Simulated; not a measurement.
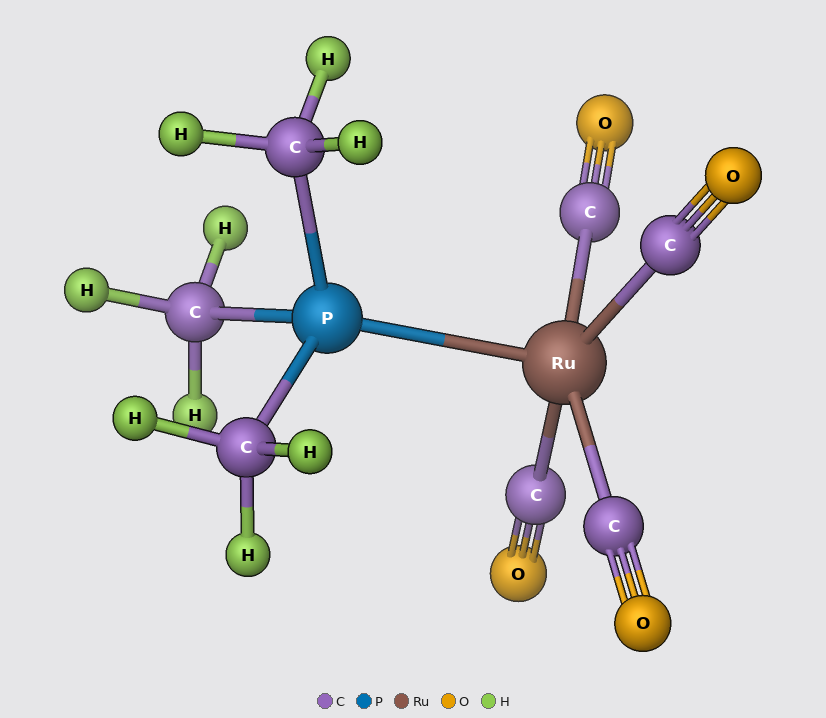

The structure as it stands in the input.

Input file:

```yaml
crystal:
  periodic: [false, false, false]
  atoms:
    - {symbol: C, position_ang: [-1.636062, 0.456585, 1.352173]}
    - {symbol: P, position_ang: [-0.328369, -0.368104, 0.389983]}
    - {symbol: C, position_ang: [-1.243076, -1.725593, -0.408029]}
    - {symbol: C, position_ang: [0.605078, -1.245293, 1.684102]}
    - {symbol: Ru, position_ang: [0.903264, 0.995624, -1.037368]}
    - {symbol: C, position_ang: [0.702648, 2.714122, -0.203163]}
    - {symbol: O, position_ang: [0.584884, 3.735104, 0.295288]}
    - {symbol: C, position_ang: [1.505821, -0.279295, -2.340705]}
    - {symbol: O, position_ang: [1.865449, -1.039246, -3.114084]}
    - {symbol: C, position_ang: [2.655781, 0.908884, -0.254221]}
    - {symbol: O, position_ang: [3.696840, 0.857543, 0.212329]}
    - {symbol: C, position_ang: [-0.468768, 1.513418, -2.276131]}
    - {symbol: O, position_ang: [-1.285949, 1.821422, -3.012536]}
    - {symbol: H, position_ang: [-2.173661, -0.252065, 1.987845]}
    - {symbol: H, position_ang: [-2.340230, 0.933051, 0.668221]}
    - {symbol: H, position_ang: [-1.191251, 1.234463, 1.974731]}
    - {symbol: H, position_ang: [-1.801247, -2.316989, 0.322699]}
    - {symbol: H, position_ang: [-1.936763, -1.310865, -1.141177]}
    - {symbol: H, position_ang: [-0.541204, -2.373292, -0.935734]}
    - {symbol: H, position_ang: [-0.051381, -1.863712, 2.302089]}
    - {symbol: H, position_ang: [1.116475, -0.518121, 2.316695]}
    - {symbol: H, position_ang: [1.361690, -1.877641, 1.216984]}
basis:
  gaussian: {orbitals: def2-SVP}
magnetization: {spin_polarized: true, initial_magnetization: 0}
hamiltonian: {xc: {name: r2SCAN}}
correlation: {method: rpa}
md: {timestep: 2 fs, n_steps: 30, ensemble: nve, temperature: 1000, initial_velocities: maxwell_boltzmann, seed: 141}
```

It was started with:

```sh
dft run in.yaml --threads 11 --pin off --events-out ev --progress --plain --max-ram 174080MiB --backend cuda --devices 0, --max-vram 75GiB
```

Output:

```
Error: forces are implemented only for Hartree–Fock and Kohn–Sham states of molecules, for MP2, coupled cluster and FCI on these and for active spaces without a correction or with SC-NEVPT2: ask for no forces
```

The program refused the input.

Run time: the run behind this (22 atoms in its input) lasted 0.05 s of wall time on one NVIDIA H100 GPU, with 11 threads of AMD EPYC 7R13. The host was shared, so the time is rough. The program was a development build.
